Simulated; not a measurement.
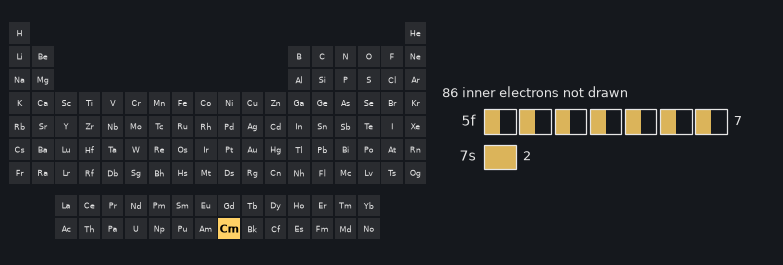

Fig. 1: Left, the place of curium in the periodic table; right, the outer shells as the input fills them: a box for each of the 2l + 1 orbitals, shaded by the share of the shell that is filled, with the electron count at the right.

# Atomic calculation for Cm⁺

- system: the curium ion Cm⁺ in the configuration [Rn] 5f7 7s2 (5f5/2: 6, 5f7/2: 1).
- method: Dirac Kohn-Sham, PBE, spin-unpolarised, spherical densities, finite nucleus (the in-house radial solver)

### Input
```
Z 96
configuration [Rn] 5f7 7s2
relativity Dirac
functional pbe,pbe
spin unpolarised
j_filling energy
nucleus finite rms 5.8153 fm
c 137.035999084
mesh_step 0.003
max_iterations 82
```

Energies in input and log are in hartree, lengths in bohr (the nuclear radius in fm).

Hardware: 1 thread of Arm Neoverse N1, 77 GiB of memory available, shared host.

Launched within a batch (the task file carries these settings):
```bash
python <driver script> task.json out
```

### Log
```
1s1/2   1   2.0000       -4717.46489220
2s1/2   1   2.0000        -895.92730973
2p1/2   1   2.0000        -866.32150999
2p3/2   1   4.0000        -692.16559481
3s1/2   1   2.0000        -229.53883401
3p1/2   1   2.0000        -215.78623943
3p3/2   1   4.0000        -175.21211229
3d3/2   1   4.0000        -153.33820675
3d5/2   1   6.0000        -145.30917154
4s1/2   1   2.0000         -60.21495698
4p1/2   1   2.0000         -53.88373204
4p3/2   1   4.0000         -43.07887739
4d3/2   1   4.0000         -32.99038356
4d5/2   1   6.0000         -31.03223988
4f5/2   1   6.0000         -17.74973840
4f7/2   1   8.0000         -17.22107822
5s1/2   1   2.0000         -13.91361592
5p1/2   1   2.0000         -11.36676981
5p3/2   1   4.0000          -8.67903829
5d3/2   1   4.0000          -4.93263530
5d5/2   1   6.0000          -4.53138251
5f5/2   1   6.0000          -0.54625648
5f7/2   1   1.0000          -0.49509720
6s1/2   1   2.0000          -2.32063631
6p1/2   1   2.0000          -1.56558330
6p3/2   1   4.0000          -1.12748669
7s1/2   1   2.0000          -0.38492329
Etot -31339.30784638709
Ekin 39260.40366631039
Encl -81664.45030586686
Eh 11582.646053319939
Exc -517.9072601505574
err 1.4634159791655796e-08
it 16
```

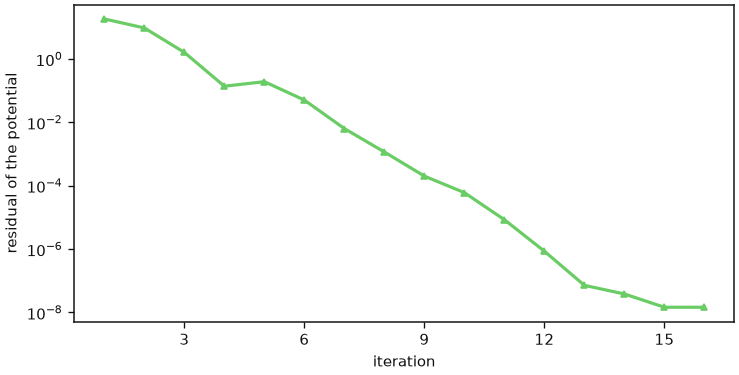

Fig. 2: Convergence: residual of the potential against the iteration. The residual falls almost steadily, with no more than small rises or pauses. It goes from 18 to 1.5×10⁻⁸ in 16 steps.

### Outcome

- outcome: converged
- total energy: −31339.3078 hartree
- kinetic energy: 39260.4037 hartree
- electron–nucleus energy: −81664.4503 hartree
- Hartree energy: 11582.6461 hartree
- exchange–correlation energy: −517.907260 hartree
- radius at density 0.001 e/bohr³: 4.81 bohr
- SCF iterations: 16
- wall time: 0.71 s

### What is odd here

A numerical setting was moved from its usual value: mesh step h = 0.003. The program ran to the end, and its total energy equals that of the same run with the usual input (−31339.30785 hartree) within 10⁻⁵ hartree, so the oddity leaves no trace in it.
